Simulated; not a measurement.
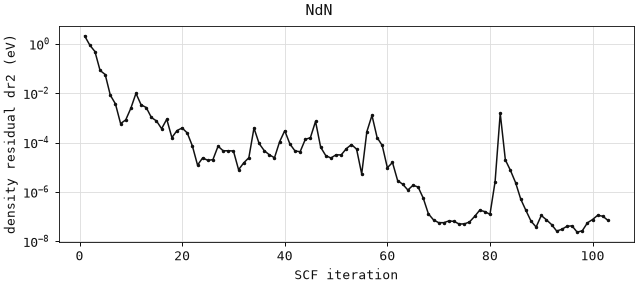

The plot shows the SCF iterations of a calculation: density residual dr2.

NdN (2 atoms in the cell), run with an electronic-structure code.

```
crystal:
  lattice:
    - [0.0, 2.6476327432, 2.6476327432]
    - [2.6476327432, 0.0, 2.6476327432]
    - [2.6476327432, 2.6476327432, 0.0]
  atoms:
    - { symbol: Nd, position: [0.0, 0.0, 0.0], spin: 3.0, spin_axis: [0, 0, 1] }
    - { symbol: "N", position: [0.25, 0.25, 0.25] }
magnetization:
  noncollinear: true
  spin_orbit: true
kpoints:
  mp_grid: { grid: [11, 11, 11] }
scf:
  occupations: { method: fermi_dirac, width: 0.05 }
hamiltonian:
  xc: r2scan
  pseudopotentials: { kind: paw_fr }
  hubbard: { sites: [{ species: Nd, l: f, u_eff: 8.0 }], double_counting: amf }
output:
  forces: true
  stress: true
  eigenvalues: true
  efg: { contact_densities: true }
```

Launched with:
```bash
dft run input.yaml --threads 1 --pin off --max-ram 3072MiB --backend cpu --events-out ev --progress --plain --runs-dir out
```

### How did this run end?

It was still iterating, at step 103, when the time limit ended it. After 4 sharp jumps up on the way, the residual stalls around 6 × 10⁻⁸ from about step 88 on. The program keeps the magnetisation out of the quasi-Newton mixer until iteration 12 and then restarts the mixer with it.

### What is the residual at the start and at the end?

It starts near 2 and ends near 7 × 10⁻⁸ eV.

The run behind this (2 atoms in its input) was stopped at its time limit after 9.6 min of wall time on one thread of AMD EPYC 9R45 (Zen 5). The host was shared with other jobs. The program was a development build.
